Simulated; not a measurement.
# Work function of Sr/Mo(110)

A slab of Sr/Mo(110) between vacuum on both sides (LDA, 6 × 6 k-points in the plane). The curve is the electrostatic potential energy of an electron, averaged over planes parallel to the surface; zero is the Fermi level.

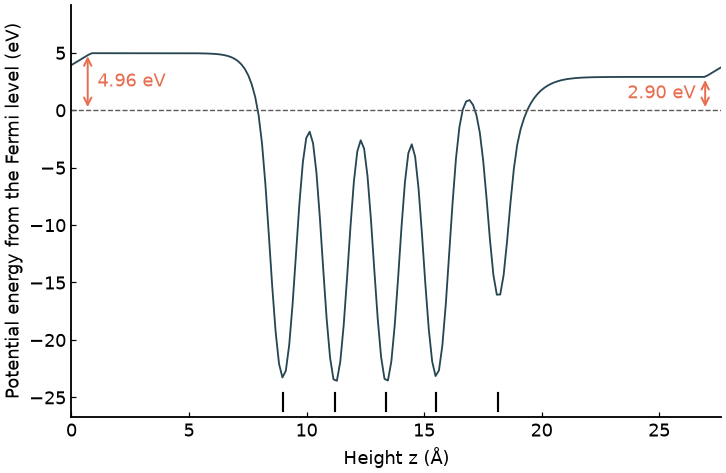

Away from the slab the potential is flat, and its height above the Fermi level is the work function: 2.90 eV on the upper face and 4.96 eV on the lower one. The difference of 2.06 eV is the step that the slab's dipole makes between its two sides. The kink at the cell's edge is the counter-step of the dipole correction. The ticks at the foot mark the five atomic layers, the adsorbate among them, 9.2 Å from the first to the last. There is one Sr atom to 14.0 Å² of surface. Sr sits on the upper face alone. The lower face is bare. Near the atoms the curve depends on how their cores are smoothed; only its flat parts count here. With so few layers the work function can still change by about a tenth of an eV as the slab grows.

Values given without a source come from calculations.

Run time: 5.3 min on 4 threads of Arm Neoverse V2, shared host (relaxation of atoms and DOS, LDA, SrMo8, 18 atoms, k-mesh 6×6×1, cutoff 420 eV).
